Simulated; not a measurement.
## Electronic structure of CH₄FGeO (charge +1) in real space

Input file:

```
crystal:
  periodic: [false, false, false]
  atoms:
    - {symbol: C, position_ang: [0.628867, -1.099922, 0.176770]}
    - {symbol: F, position_ang: [-1.986007, 1.957066, 0.328674]}
    - {symbol: Ge, position_ang: [-0.567035, 1.657019, 1.271409]}
    - {symbol: O, position_ang: [-0.368914, -0.025576, 0.165361]}
    - {symbol: H, position_ang: [1.123926, -1.132773, -0.802029]}
    - {symbol: H, position_ang: [0.125488, -2.047170, 0.408147]}
    - {symbol: H, position_ang: [1.352289, -0.850395, 0.962194]}
    - {symbol: H, position_ang: [-1.067734, -0.152772, -0.506776]}
basis:
  gaussian:
    orbitals: def2-TZVPD
total_charge: 1
hamiltonian:
  xc: {name: PBE0}
output: {forces: true, orbitals: {seedname: orbitals}}
```

Run with:

```sh
dft run input.yaml --threads 2 --pin off --max-ram 4350MiB --events-out events.jsonl --progress --plain --runs-dir runs
```

Geometry: B3LYP-D3(BJ)/def2-SVP.

Method: isolated molecule in a Gaussian basis; Kohn-Sham density functional theory, functional PBE0.

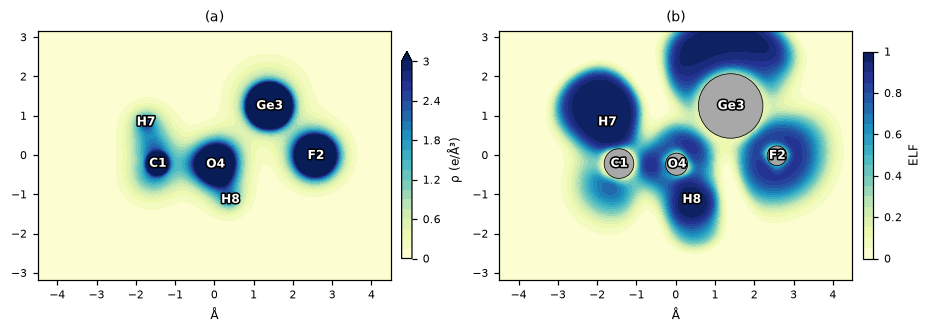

Figure 1. (a) electron density; (b) electron localisation function on the plane of atoms O4, C1 and H7. Grey discs cover the atomic cores in the ELF map.

Question: Describe what can be read from this map.

Answer: Atoms in the plane: C, F, Ge, O and H.
C–O (1.47 Å): ρ is about 1.8 e/Å³ halfway, with its minimum of 1.4 e/Å³ about 0.5 Å from C; the ELF peaks at about 0.90 between the atoms (a polar covalent bond).
Ge–F (1.73 Å): ρ is about 1 e/Å³ halfway; the ELF peaks at about 0.80 in the valence shell of F, 0.5 Å from its nucleus, and is about 0.25 at the midpoint.
Ge–O (2.02 Å): ρ is about 0.56 e/Å³ halfway; the ELF peaks at about 0.90 in the valence shell of O, 0.6 Å from its nucleus, and is about 0.30 at the midpoint.
O–H (0.98 Å): the density is about 3.7 e/Å³ at the midpoint; the ELF climbs to about 1 towards the hydrogen, as it does in any bond to H; a covalent bond by its length.
C–H (1.10 Å): the density is about 2.1 e/Å³ at the midpoint; the ELF climbs to about 1 towards the hydrogen: a covalent bond by its length.
The ELF also peaks beside F2, away from the bonds: lone-pair regions.

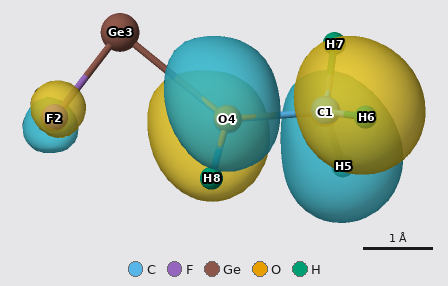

Figure 2. The HOMO−1 at ±0.1 Å⁻³ᐟ² (yellow and cyan are the two phases), seen at a tilt.

Question: What is the character of this orbital?

Answer: Its weight (Hirshfeld) is mainly on O4 (about 45 %), C1 (about 25 %), H6 (about 10 %) and H5 (about 10 %). Its energy is −15.26 eV.

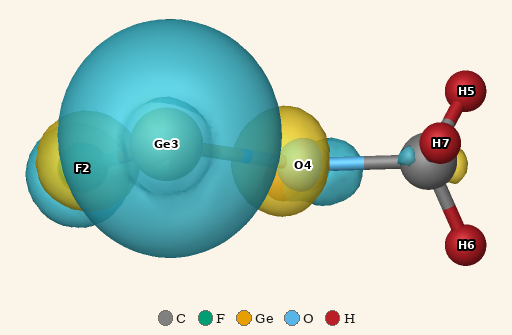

Figure 3. One frontier orbital at ±0.15 Å⁻³ᐟ² (yellow and cyan are the two phases), seen from one side.

Question: Which orbital is it: HOMO or LUMO?

Answer: The HOMO, at −15.00 eV. It lies mainly on Ge3 (about 65 %), F2 (about 20 %) and O4 (about 10 %).

Timing: the run behind this (8 atoms in its input) took 9 s on 2 threads of Arm Neoverse V1. The host was shared, and the program was a development build.
